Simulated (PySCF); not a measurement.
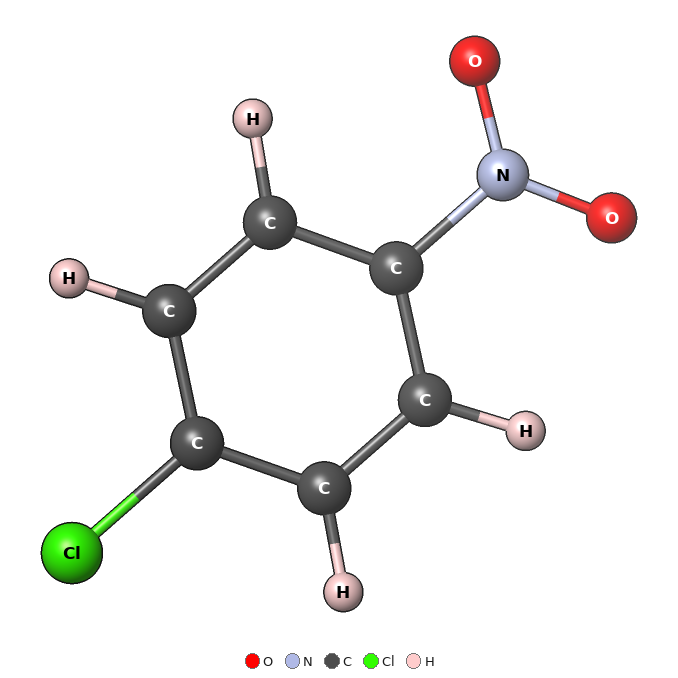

All atoms lie in one plane, which faces the viewer. The geometry was computed by an optimisation with PBE0-D3(BJ)/def2-SVP. No frequency run is at hand to confirm it as a minimum.

List the symmetry elements and name the point group.

It has 1 C2 axis and 2 mirror planes, so the point group is C2v. The group has 4 operations. The geometry is achiral, and symmetry allows a dipole moment.

Timing: the PBE0-D3(BJ)/def2-SVP geometry optimisation behind this (14 atoms in its input) took 1.9 min on one thread of Arm Neoverse V1, with a peak memory of 0.66 GiB. The host was shared with other jobs.
